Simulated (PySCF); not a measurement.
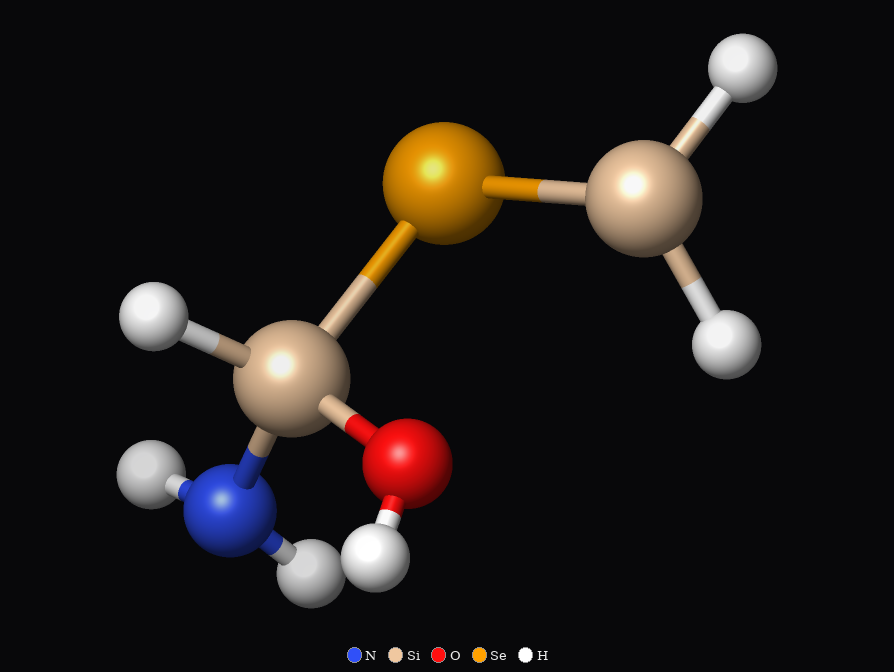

State: neutral, doublet. The computed structure is the end point of a GFN2-xTB optimisation. No frequency run is at hand to confirm it as a minimum. Level of theory: UKS B3LYP, def2-TZVP-core on Se, pcH-1 on H N O Si, non-relativistic (PySCF 2.14.0).

Computed properties:

The species is H6NOSeSi2 (`N[Si@@H](O)[Se][SiH2]`).
- ⟨S²⟩ of the determinant: 0.752
- isotropic g value: 2.01723

The geometry is semi-empirical. Around Se, Si such bond lengths and angles can be off by a tenth of an ångström or more and by several degrees, and values that hang on the shape move with them.

Time and hardware: the PySCF run behind this (11 atoms in its input) needed 2.7 min of wall time on one thread (processor not recorded).
